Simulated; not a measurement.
Geometry relaxation of C₂H₈N₂OSi (part 1 of 2)

The run: geometry relaxation of C₂H₈N₂OSi. Method and program: RKS PBE-D4/def2-SVP.

It belongs to a series of runs on one base structure; here: end point B relaxed.

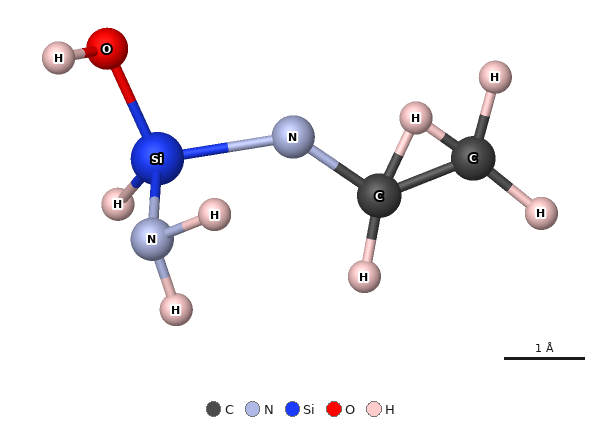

**Figure 1.** The input geometry (ball-and-stick view, seen at a tilt).

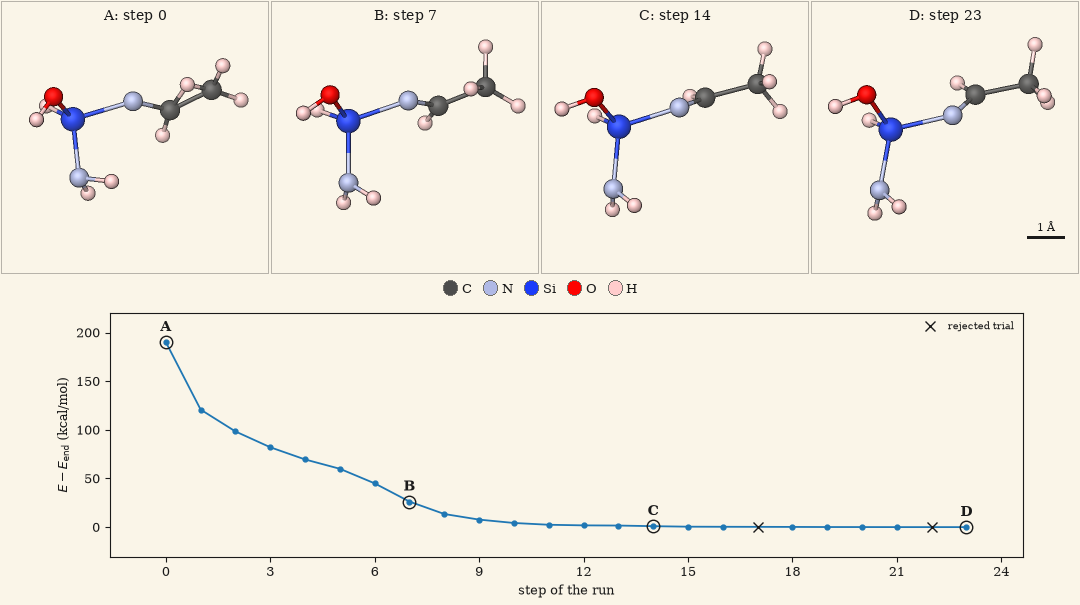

**Figure 2.** Frames of the relaxation (ball-and-stick view, seen at a tilt) above the curves, on which the letters mark them (the first geometry is step 0 here and step 1 in the log).

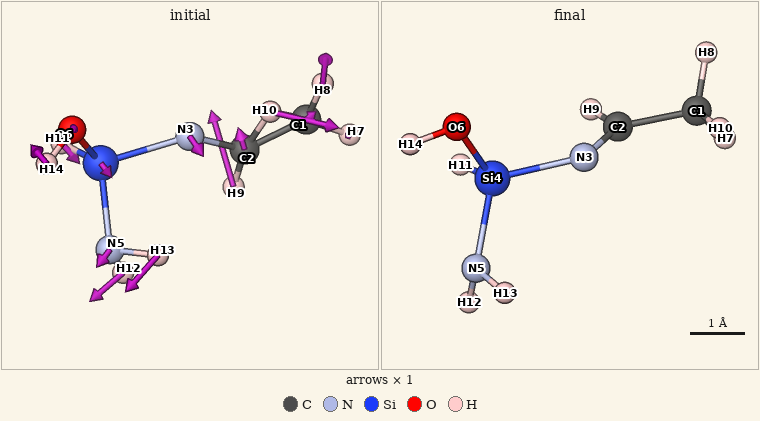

**Figure 3.** Before (left) and after (right) the relaxation, at one scale (ball-and-stick view, seen at a tilt). The pink arrows give the displacements, at true length. H9 moves most after the best rigid fit: 1.51 Å. Largest moves by element: H 1.51 Å, N 0.53 Å, C 0.46 Å, Si 0.36 Å, O 0.17 Å. Among the contacts that change: C2–H10 1.090 → 2.155 Å, C1–C2 1.282 → 1.501 Å, C1–H10 0.908 → 1.106 Å, Si4–N5 1.641 → 1.736 Å. Bonds break: C2–H10 (1.09 → 2.16 Å). Among the angles that change: H7–C1–H10 174.8° → 109.7°, C2–C1–H10 56.7° → 110.6°, H8–C1–H10 68.7° → 109.8°. Over 23 geometry steps the energy falls by 190.2 kcal/mol. Largest force component: 19 eV/Å at the start, 0.0083 eV/Å at the end. The line search rejected the trial steps at points 17, 22 (counted from 0) and went back. (Atoms are counted from 1 in the order of the input.)

These pictures come from the run below.

Input file:
```yaml
crystal:
  periodic: [false, false, false]
  atoms:
    - { symbol: C, position_ang: [-2.4463, 0.7864, 0.3601] }
    - { symbol: C, position_ang: [-1.4236, 0.2824, -0.226] }
    - { symbol: "N", position_ang: [-0.3223, -0.1387, 0.406] }
    - { symbol: Si, position_ang: [1.1728, -0.9143, -0.038] }
    - { symbol: "N", position_ang: [1.8284, 0.2142, -1.0331] }
    - { symbol: O, position_ang: [2.0559, -0.9549, 1.2889] }
    - { symbol: H, position_ang: [-3.3186, 1.1397, -0.2479] }
    - { symbol: H, position_ang: [-2.5157, 1.004, 1.4131] }
    - { symbol: H, position_ang: [-1.3989, 0.1659, -1.2645] }
    - { symbol: H, position_ang: [-1.69085, 0.54048, 0.79873] }
    - { symbol: H, position_ang: [0.8834, -2.2125, -0.687] }
    - { symbol: H, position_ang: [1.364, 0.2089, -1.8928] }
    - { symbol: H, position_ang: [1.5206, 1.1472, -0.6303] }
    - { symbol: H, position_ang: [2.9376, -0.6716, 1.1247] }
basis:
  gaussian: { orbitals: def2-SVP }
hamiltonian:
  xc: pbe
  dispersion: d4
relax:
  f_tol: 0.02
  max_steps: 50
```

Run as:
```bash
dft run input.yaml --threads 2 --pin off --max-ram 3072MiB --backend cpu --events-out ev --progress --plain --runs-dir out
```

Output:
```
The last accepted step is kept in [file] (removed where the run ends without a failure and the disk answers)
Engine: dft, aarch64-unknown-linux-gnu
Functional definition: PBE
  parameter kappa = 0.804
  parameter beta = 0.06672455060314922
  exchange = pbe_x(kappa = kappa, mu = beta*pi^2/3)
  correlation = pbe_c(beta = beta)
1463 factors; their error is unknown
mean field evaluation 1: about -15060.7042 eV, gradient 1.0e2 eV
mean field evaluation 2: about -14985.9294 eV, gradient 1.9e2 eV
mean field evaluation 4: about -15081.4479 eV, gradient 1.8e1 eV
mean field evaluation 8: about -15082.1990 eV, gradient 1.8e-1 eV
mean field evaluation 16: about -15082.1157 eV, gradient 1.2e-3 eV
mean field -15082.11569859 eV, -554.2575288982 hartree, gradient 4.3e-5 eV, S^2 0.000000; 0 other end points of the search recorded, 0 dependent functions left out
the calculation of the forces begins
reference -15082.11573778 eV, -554.2575303382 hartree; 28, 28 occupied and 100, 100 virtual orbitals, 1463 factors
relax step   1: F+E_penalty+E_count = -15082.41209436 eV  Δ(F+E_penalty+E_count) = +0.000e0 eV  max|allowed force component| = 1.855e1 eV/Å  Δτ_max = 0.0000 Å  (30 SCF iters, accepted)
these checks for a lower state are left out or cut short: starts, cluster_reference, orbital_swaps, neighbouring_geometries, increment
1463 factors; their error is unknown
mean field -15085.13012469 eV, -554.3683070140 hartree, gradient 8.5e-6 eV, S^2 0.000000; 0 other end points of the search recorded, 0 dependent functions left out
[... from here on the field's lines of each further geometry are left out, up to the last ...]
relax step   2: F+E_penalty+E_count = -15085.42020925 eV  Δ(F+E_penalty+E_count) = -3.008e0 eV  max|allowed force component| = 5.198e0 eV/Å  Δτ_max = 0.1927 Å  (37 SCF iters, accepted)
relax step   3: F+E_penalty+E_count = -15086.39453519 eV  Δ(F+E_penalty+E_count) = -9.743e-1 eV  max|allowed force component| = 2.178e0 eV/Å  Δτ_max = 0.1932 Å  (38 SCF iters, accepted)
relax step   4: F+E_penalty+E_count = -15087.09926751 eV  Δ(F+E_penalty+E_count) = -7.047e-1 eV  max|allowed force component| = 1.547e0 eV/Å  Δτ_max = 0.2000 Å  (38 SCF iters, accepted)
relax step   5: F+E_penalty+E_count = -15087.64263979 eV  Δ(F+E_penalty+E_count) = -5.434e-1 eV  max|allowed force component| = 1.164e0 eV/Å  Δτ_max = 0.1952 Å  (32 SCF iters, accepted)
relax step   6: F+E_penalty+E_count = -15088.05900708 eV  Δ(F+E_penalty+E_count) = -4.164e-1 eV  max|allowed force component| = 1.099e0 eV/Å  Δτ_max = 0.2000 Å  (32 SCF iters, accepted)
relax step   7: F+E_penalty+E_count = -15088.70877217 eV  Δ(F+E_penalty+E_count) = -6.498e-1 eV  max|allowed force component| = 2.756e0 eV/Å  Δτ_max = 0.1952 Å  (38 SCF iters, accepted)
relax step   8: F+E_penalty+E_count = -15089.52104052 eV  Δ(F+E_penalty+E_count) = -8.123e-1 eV  max|allowed force component| = 2.444e0 eV/Å  Δτ_max = 0.1944 Å  (38 SCF iters, accepted)
relax step   9: F+E_penalty+E_count = -15090.07478074 eV  Δ(F+E_penalty+E_count) = -5.537e-1 eV  max|allowed force component| = 1.043e0 eV/Å  Δτ_max = 0.1949 Å  (32 SCF iters, accepted)
relax step  10: F+E_penalty+E_count = -15090.32405529 eV  Δ(F+E_penalty+E_count) = -2.493e-1 eV  max|allowed force component| = 6.202e-1 eV/Å  Δτ_max = 0.1999 Å  (30 SCF iters, accepted)
relax step  11: F+E_penalty+E_count = -15090.47433973 eV  Δ(F+E_penalty+E_count) = -1.503e-1 eV  max|allowed force component| = 6.372e-1 eV/Å  Δτ_max = 0.1947 Å  (30 SCF iters, accepted)
relax step  12: F+E_penalty+E_count = -15090.55366047 eV  Δ(F+E_penalty+E_count) = -7.932e-2 eV  max|allowed force component| = 2.482e-1 eV/Å  Δτ_max = 0.1996 Å  (28 SCF iters, accepted)
relax step  13: F+E_penalty+E_count = -15090.58099997 eV  Δ(F+E_penalty+E_count) = -2.734e-2 eV  max|allowed force component| = 3.111e-1 eV/Å  Δτ_max = 0.1995 Å  (28 SCF iters, accepted)
relax step  14: F+E_penalty+E_count = -15090.58883446 eV  Δ(F+E_penalty+E_count) = -7.834e-3 eV  max|allowed force component| = 7.324e-1 eV/Å  Δτ_max = 0.1967 Å  (31 SCF iters, accepted)
relax step  15: F+E_penalty+E_count = -15090.61683742 eV  Δ(F+E_penalty+E_count) = -2.800e-2 eV  max|allowed force component| = 4.332e-1 eV/Å  Δτ_max = 0.0683 Å  (31 SCF iters, accepted)
relax step  16: F+E_penalty+E_count = -15090.63945252 eV  Δ(F+E_penalty+E_count) = -2.262e-2 eV  max|allowed force component| = 6.014e-1 eV/Å  Δτ_max = 0.1458 Å  (28 SCF iters, accepted)
relax step  17: F+E_penalty+E_count = -15090.64378915 eV  Δ(F+E_penalty+E_count) = -4.337e-3 eV  max|allowed force component| = 3.656e-1 eV/Å  Δτ_max = 0.2000 Å  (36 SCF iters, accepted)
relax step  18: F+E_penalty+E_count = -15090.63240074 eV  Δ(F+E_penalty+E_count) = +1.139e-2 eV  max|allowed force component| = 4.999e-1 eV/Å  Δτ_max = 0.2000 Å  (30 SCF iters, rejected (line search))
relax step  19: F+E_penalty+E_count = -15090.65016291 eV  Δ(F+E_penalty+E_count) = -6.374e-3 eV  max|allowed force component| = 3.854e-1 eV/Å  Δτ_max = 0.1000 Å  (31 SCF iters, accepted)
relax step  20: F+E_penalty+E_count = -15090.65514015 eV  Δ(F+E_penalty+E_count) = -4.977e-3 eV  max|allowed force component| = 8.237e-2 eV/Å  Δτ_max = 0.1000 Å  (30 SCF iters, accepted)
relax step  21: F+E_penalty+E_count = -15090.65636960 eV  Δ(F+E_penalty+E_count) = -1.229e-3 eV  max|allowed force component| = 1.111e-1 eV/Å  Δτ_max = 0.0776 Å  (30 SCF iters, accepted)
relax step  22: F+E_penalty+E_count = -15090.65850272 eV  Δ(F+E_penalty+E_count) = -2.133e-3 eV  max|allowed force component| = 4.207e-2 eV/Å  Δτ_max = 0.0247 Å  (31 SCF iters, accepted)
relax step  23: F+E_penalty+E_count = -15090.65836111 eV  Δ(F+E_penalty+E_count) = +1.416e-4 eV  max|allowed force component| = 9.566e-2 eV/Å  Δτ_max = 0.0137 Å  (32 SCF iters, rejected (line search))
the calculation of the forces begins
reference -15090.37258434 eV, -554.5609638528 hartree; 28, 28 occupied and 100, 100 virtual orbitals, 1463 factors
relax step  24: F+E_penalty+E_count = -15090.65878159 eV  Δ(F+E_penalty+E_count) = -2.789e-4 eV  max|allowed force component| = 8.289e-3 eV/Å  Δτ_max = 0.0067 Å  (32 SCF iters, accepted)
1463 factors; their error is unknown
mean field evaluation 192: about -15088.0183 eV, gradient 3.1e1 eV
mean field -15090.37254266 eV, -554.5609623209 hartree, gradient 2.3e-5 eV, S^2 0.000000; 1 other end points of the search recorded, 0 dependent functions left out
the calculation of the forces begins
reference -15090.37258434 eV, -554.5609638528 hartree; 28, 28 occupied and 100, 100 virtual orbitals, 1463 factors
Total energy: -15090.65882327 eV, -554.5714829393 hartree
Atom 0 at    -2.608597     0.857248     0.585339 Å, force    -0.005890     0.000776    -0.000090 eV/Å
Atom 1 at    -1.444540     0.019551     0.140706 Å, force    -0.001659     0.002557    -0.007500 eV/Å
Atom 2 at    -0.226609     0.354131     0.331804 Å, force     0.001556     0.002300     0.004852 eV/Å
Atom 3 at     1.143280    -0.596766    -0.227131 Å, force     0.002901     0.004012    -0.007439 eV/Å
Atom 4 at     2.245437     0.333317    -1.193591 Å, force    -0.002267    -0.000346     0.008289 eV/Å
Atom 5 at     1.882580    -1.080794     1.197060 Å, force    -0.003636    -0.001184     0.003640 eV/Å
Atom 6 at    -3.236010     1.141352    -0.287605 Å, force     0.001216    -0.005974     0.003443 eV/Å
Atom 7 at    -3.268455     0.271934     1.261556 Å, force     0.001493     0.001625     0.000530 eV/Å
Atom 8 at    -1.738168    -0.934215    -0.382674 Å, force     0.001660     0.000340     0.000942 eV/Å
Atom 9 at    -2.255753     1.768615     1.103603 Å, force     0.001085    -0.000266    -0.000771 eV/Å
Atom 10 at     0.718348    -1.757524    -1.097405 Å, force    -0.002502    -0.000146    -0.001703 eV/Å
Atom 11 at     2.172190     0.267845    -2.211604 Å, force     0.000525    -0.002526     0.003185 eV/Å
Atom 12 at     2.452617     1.295781    -0.911638 Å, force     0.001786    -0.001150    -0.004003 eV/Å
Atom 13 at     2.810129    -1.343296     1.063512 Å, force     0.003732    -0.000016    -0.003375 eV/Å
Dipole moment:    -0.034401     0.087269    -0.382123 e Å
```

Trajectory as extended XYZ (Å, eV, eV/Å), 24 frames, from step=1 to step=24:
```
14
Properties=species:S:1:pos:R:3:forces:R:3 step=1 energy=-15082.41209
C    -2.4463    0.7864    0.3601  -18.5476   7.1309  -5.2286
C    -1.4236    0.2824   -0.2260    9.0737  -5.1351  -5.3743
N    -0.3223   -0.1387    0.4060   -0.6588  -0.2763   0.9115
Si    1.1728   -0.9143   -0.0380   -4.1431  -0.6488   0.4334
N     1.8284    0.2142   -1.0331    2.5650   3.4230  -0.4441
O     2.0559   -0.9549    1.2889    0.0914  -1.0113   2.5742
H    -3.3186    1.1397   -0.2479    0.8313  -0.1787   0.6622
H    -2.5157    1.0040    1.4131   -0.5819   0.2744   1.4021
H    -1.3989    0.1659   -1.2645   -0.9020   0.0415  -2.7851
H    -1.6908    0.5405    0.7987   10.4271  -2.5954  11.1025
H     0.8834   -2.2125   -0.6870    0.2566  -0.4548  -0.2089
H     1.3640    0.2089   -1.8928   -0.7744  -0.0516  -2.5696
H     1.5206    1.1472   -0.6303    0.6315  -0.9784  -0.3231
H     2.9376   -0.6716    1.1247    1.7312   0.4606  -0.1521
14
Properties=species:S:1:pos:R:3:forces:R:3 step=2 energy=-15085.42021
C    -2.5607    0.8242    0.3750   -5.1976   1.7829  -2.2632
C    -1.4471    0.2300   -0.2036    3.1014  -1.9138  -2.7620
N    -0.3573   -0.1549    0.4570   -0.7543   0.0463   0.7979
Si    1.1529   -0.8652   -0.0295   -2.0382  -0.4352   0.0226
N     1.9183    0.2218   -1.0905    0.6106   1.4917  -0.6196
O     2.0682   -0.9845    1.3133    0.4860  -0.2688   1.2488
H    -3.3753    1.1967   -0.2547    0.1898   0.0621   0.0722
H    -2.6863    1.0196    1.4567   -0.2678  -0.0355   0.4602
H    -1.4430    0.1159   -1.2920   -0.7723   0.2091  -0.8880
H    -1.7000    0.5222    0.9183    3.7226  -0.4706   4.8641
H     0.9239   -2.1896   -0.6950    0.1020  -0.0919  -0.1034
H     1.4824    0.2131   -2.0101    0.0640  -0.0933  -0.6122
H     1.6874    1.1709   -0.7239    0.3696  -0.3188  -0.1948
H     2.9830   -0.7229    1.1510    0.3842   0.0357  -0.0226
14
Properties=species:S:1:pos:R:3:forces:R:3 step=3 energy=-15086.39453
C    -2.6008    0.8495    0.3793   -1.0002  -0.4068  -0.5319
C    -1.4417    0.2264   -0.1961   -0.4756  -0.8373  -1.7542
N    -0.3912   -0.1490    0.5132   -0.5979   0.2963   0.7256
Si    1.1147   -0.8230   -0.0058   -0.0284  -0.2913  -0.2823
N     1.9614    0.2264   -1.1319   -0.3925   0.4074  -0.2806
O     2.0658   -0.9910    1.3499    0.2736   0.1164   0.2876
H    -3.3929    1.2093   -0.2781    0.0556   0.4199  -0.0136
H    -2.8396    0.9070    1.4905   -0.0462  -0.4362  -0.4629
H    -1.5120    0.1175   -1.3120   -0.0533   0.2431  -0.0121
H    -1.6518    0.5809    1.0304    2.0138   0.7258   2.1781
H     0.9259   -2.1525   -0.6985   -0.0228   0.0816  -0.0084
H     1.6038    0.1739   -2.1043    0.2504  -0.0920   0.3120
H     1.8009    1.2062   -0.8352    0.2336  -0.1375  -0.1413
H     3.0039   -0.7845    1.1705   -0.2101  -0.0895  -0.0159
14
Properties=species:S:1:pos:R:3:forces:R:3 step=4 energy=-15087.09927
C    -2.6197    0.8191    0.3766    0.5081  -1.4753   0.4940
C    -1.4843    0.1475   -0.2187   -1.5469   0.6068  -1.4621
N    -0.4380   -0.1487    0.5360   -0.6791   0.1032   0.4471
Si    1.0800   -0.7959    0.0160    0.8938  -0.2283  -0.3539
N     1.9577    0.2254   -1.1551   -0.7184   0.0107  -0.0889
O     2.0412   -0.9390    1.3919    0.0961   0.2342  -0.2086
H    -3.3542    1.3342   -0.2463    0.0815   0.5395   0.0448
H    -2.8878    0.7130    1.4839   -0.2102  -0.5619  -0.8311
H    -1.5204    0.1780   -1.3516    0.2964  -0.3280   0.3061
H    -1.5585    0.6374    1.1016    1.3472   1.3356   1.0644
H     0.9087   -2.1323   -0.6722   -0.0100   0.1122   0.0100
H     1.6673    0.1194   -2.1526    0.2234  -0.0469   0.6620
H     1.8636    1.2308   -0.9277    0.1413  -0.2043  -0.0892
H     2.9908   -0.7917    1.1900   -0.4231  -0.0976   0.0054
14
Properties=species:S:1:pos:R:3:forces:R:3 step=5 energy=-15087.64264
C    -2.6302    0.7766    0.3819    0.4822  -0.4223   0.8623
C    -1.5101    0.1315   -0.2484   -1.1475   0.7893  -0.4927
N    -0.4742   -0.1351    0.5434   -0.3021   0.2136  -0.1186
Si    1.0556   -0.7889    0.0248    1.0141   0.0354  -0.2613
N     1.9395    0.2240   -1.1555   -0.6793  -0.0226  -0.0036
O     2.0183   -0.9060    1.4107   -0.0065   0.2005  -0.3706
H    -3.3283    1.4106   -0.2082    0.3114  -0.0267   0.3650
H    -2.9335    0.5345    1.4597   -0.0233  -0.3259  -1.1636
H    -1.5218    0.1630   -1.3810    0.3152  -0.5645   0.3998
H    -1.4346    0.7820    1.1443    0.2932   0.4994   0.1517
H     0.8985   -2.1222   -0.6660   -0.0226   0.0653   0.0077
H     1.6976    0.0905   -2.1603    0.1560  -0.0354   0.6371
H     1.8983    1.2416   -0.9653    0.0725  -0.3313  -0.0382
H     2.9713   -0.8048    1.1917   -0.4632  -0.0749   0.0248
14
Properties=species:S:1:pos:R:3:forces:R:3 step=6 energy=-15088.05901
C    -2.5839    0.7982    0.4140    0.7626   0.7281   1.0464
C    -1.5313    0.1365   -0.2669    0.8582  -0.7500  -0.1941
N    -0.4834   -0.0978    0.5160    0.0605  -0.0729  -0.9484
Si    1.0503   -0.7765    0.0073    0.4191   0.0481  -0.1043
N     1.9073    0.2494   -1.1390   -0.2186  -0.0586   0.3487
O     1.9759   -0.8675    1.4061   -0.1003   0.0563  -0.0955
H    -3.2274    1.5054   -0.1184   -0.2316   0.2262   0.0571
H    -2.9414    0.3857    1.3673   -0.5216  -0.5181  -0.1351
H    -1.5528   -0.0345   -1.3751    0.0885  -0.2336   0.1709
H    -1.4001    0.8927    1.1458   -1.0991   0.8097   0.0729
H     0.8983   -2.1062   -0.6801    0.0301  -0.0290  -0.0547
H     1.7165    0.0797   -2.1272    0.0220  -0.0363  -0.1878
H     1.8928    1.2628   -0.9628    0.0203  -0.1370  -0.0056
H     2.9256   -0.8307    1.1850   -0.0902  -0.0328   0.0295
14
Properties=species:S:1:pos:R:3:forces:R:3 step=7 energy=-15088.70877
C    -2.5216    0.8595    0.4727    1.0980   0.4502   2.5254
C    -1.5355    0.1351   -0.2624    2.4291  -1.7515  -0.6889
N    -0.4623   -0.0520    0.4801    0.1806  -0.6589  -1.5400
Si    1.0645   -0.7757   -0.0190   -0.2033   0.0412   0.0034
N     1.8918    0.2606   -1.1357    0.2140  -0.1081   0.2680
O     1.9508   -0.8468    1.3944   -0.0362  -0.0437   0.1241
H    -3.1574    1.5728   -0.0383   -0.4406   0.6050  -0.1220
H    -3.0150    0.2400    1.2603   -0.3903  -0.0098  -0.5810
H    -1.5751   -0.2089   -1.3493   -0.2498   0.1321   0.6727
H    -1.4381    1.0344    1.1610   -2.7561   1.3030  -0.0811
H     0.9176   -2.1059   -0.7040    0.0343  -0.0624  -0.0525
H     1.7326    0.0744   -2.1164   -0.0001  -0.0171  -0.5982
H     1.8945    1.2646   -0.9549    0.0017   0.1610   0.0114
H     2.8997   -0.8549    1.1834    0.1189  -0.0410   0.0586
```

Run time: the PBE-D4/def2-SVP relaxation behind this (14 atoms in its input) took 73 s (wall time) on 2 threads of Arm Neoverse V1, with a peak memory of 0.17 GiB. The host was shared with other jobs. The program was a development build.
